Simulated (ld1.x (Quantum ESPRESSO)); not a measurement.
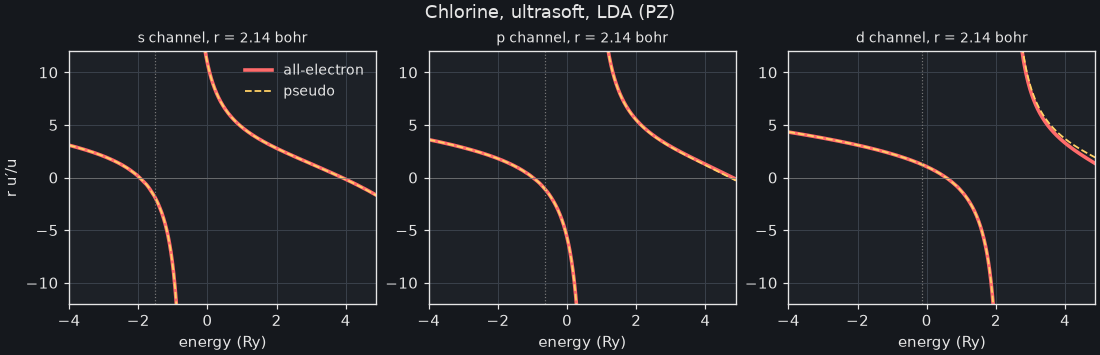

Logarithmic derivatives r u′/u at the test radius against energy, all-electron atom (solid) and pseudo-atom (dashed). Here u = r R(r). The dotted line marks the reference energy of the channel.

Input of ld1.x (Quantum ESPRESSO) 7.5:

```
 &input
   title='Cl', zed=17., rel=1, dft='PZ', iswitch=3,
   config='[Ne] 3s2 3p5 3d-2',
   nld=3, rlderiv=2.15, eminld=-4.0, emaxld=5.0, deld=0.02
 /
 &inputp
   pseudotype=3, tm=.true., lloc=-2, rcloc=1.32,
   nlcc=.true., new_core_ps=.true.,
   which_augfun='PSQ', rmatch_augfun_nc=.true.,
   file_pseudopw='Cl.UPF', file_wfcaegen='ae.wfc', file_wfcncgen='nc.wfc', file_beta='beta', file_chi='chi', file_wfcusgen='us.wfc'
 /
6
3S  1  0   2.00   0.00  1.26  1.46  0.0
3S  1  0   0.00   0.80  1.26  1.46  0.0
3P  2  1   5.00   0.00  1.32  1.84  0.0
3P  2  1   0.00  -0.30  1.32  1.84  0.0
3D  3  2  -2.00  -0.15  1.52  1.98  0.0
3D  3  2  -2.00   1.15  1.52  1.98  0.0
 &test
   configts(1)='3s2 3p5'
 /
```

Command:
```bash
ld1.x < Cl.in > Cl.out
```

Functional and relativity: LDA (PZ), scalar-relativistic.

List the energies at which the logarithmic derivative diverges.

s: all-electron at -0.6 Ry, pseudo at -0.6 Ry; p: all-electron at 0.6 Ry, pseudo at 0.6 Ry; d: all-electron at 2.3 Ry, pseudo at 2.3 Ry.

Where do the curves cross zero?

s: all-electron -2.0 and 3.9 Ry, pseudo -2.0 and 3.9 Ry; p: all-electron -1.0 and 4.8 Ry, pseudo -1.0 and 4.7 Ry; d: all-electron 0.6 Ry, pseudo 0.6 Ry.

Time and hardware: the run behind this took 1.5 s of wall time on one thread (processor not recorded).
